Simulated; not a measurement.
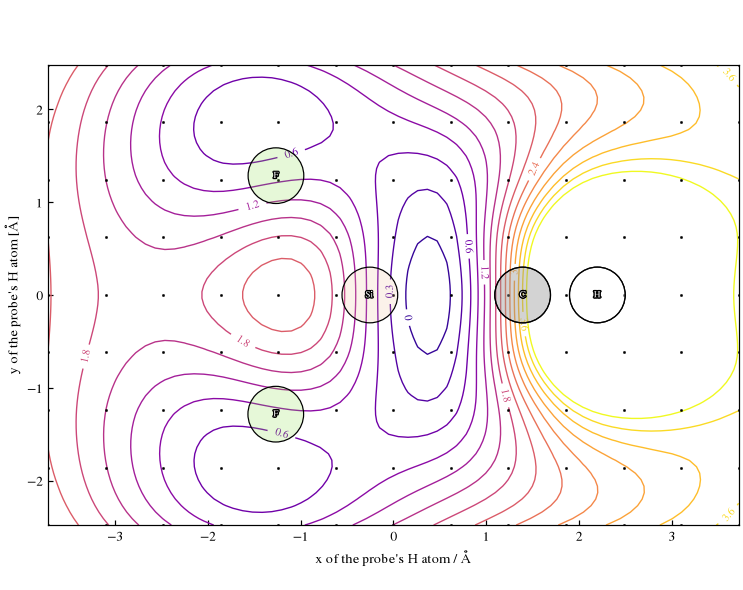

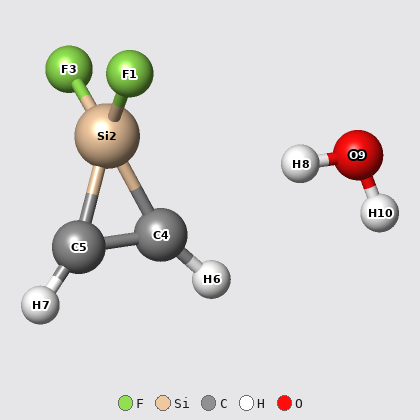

Energy landscape of C₂H₂F₂Si (SMILES F[Si]1(F)C=C1) with the probe H2O. 
- The probe is moved over a plane parallel to the molecule's main plane, 3.14 Å above it.
- The first coordinate is: x of the probe's H atom; the second: y of the probe's H atom.
- Nothing is relaxed (molecule and probe rigid, the probe upright with H nearest the plane).
- The grid has 13 × 9 points.
- Points are written as (first, second).
- Energies: kJ/mol, counted from the lowest grid point.
- Computed with RKS PBE-D4/def2-SVPD.

The picture shows contour lines labelled in kJ/mol (none above 3.9), dots at the grid points, labelled circles for the molecule's atoms, projected on the plane. Between grid points the surface is interpolated. The second picture is the structure at the lowest point.

Q: What does the map say about the system?

A: The lowest grid point is at (0.62 Å, 0.00 Å). The bottom of the well lies between grid points, at about (0.39 Å, 0.00 Å), about 0.2 kJ/mol lower on the interpolated surface. There are further wells near (−1.24 Å, 1.86 Å) (0.40 kJ/mol above the lowest at that grid point); (−1.24 Å, −1.86 Å) (0.40 kJ/mol above the lowest at that grid point). The highest grid point, (2.48 Å, 0.00 Å), lies 8.26 kJ/mol above the lowest. On the interpolated surface the easiest way out of the lowest well to the well at about (−1.52 Å, −1.92 Å) passes a barrier of about 0.86 kJ/mol, counted from the interpolated bottom of the well. Fitted over the points near the minimum, the curvatures are about 0.013 and 0.069 eV/Å² along the soft and the stiff direction.

The input of one point:

```yaml
crystal:
  periodic: [false, false, false]
  atoms:
    - { symbol: F, position_ang: [-1.267424, -1.284607, -7.1e-05] }
    - { symbol: Si, position_ang: [-0.253539, -0.000238, 1.0e-06] }
    - { symbol: F, position_ang: [-1.26549, 1.285688, 6.5e-05] }
    - { symbol: C, position_ang: [1.393215, -0.000549, 0.688796] }
    - { symbol: C, position_ang: [1.393238, -0.000295, -0.68879] }
    - { symbol: H, position_ang: [2.19808, 3.3e-05, 1.439858] }
    - { symbol: H, position_ang: [2.198118, 0.000342, -1.439838] }
    - { symbol: H, position_ang: [0.62, 0.0, 3.14] }
    - { symbol: O, position_ang: [0.62, 0.0, 4.112107] }
    - { symbol: H, position_ang: [1.56142, 0.0, 4.35445] }
basis:
  gaussian: { orbitals: def2-SVPD }
hamiltonian:
  xc: pbe
  dispersion: d4
output:
  forces: true
```

Each point was launched as `dft run input.yaml --threads 1 --pin off --max-ram 2560MiB --backend cpu --events-out ev --progress --plain --runs-dir out`. The whole map (117 points run) took 14 min on 1 thread of Arm Neoverse V1, with other jobs on the host.
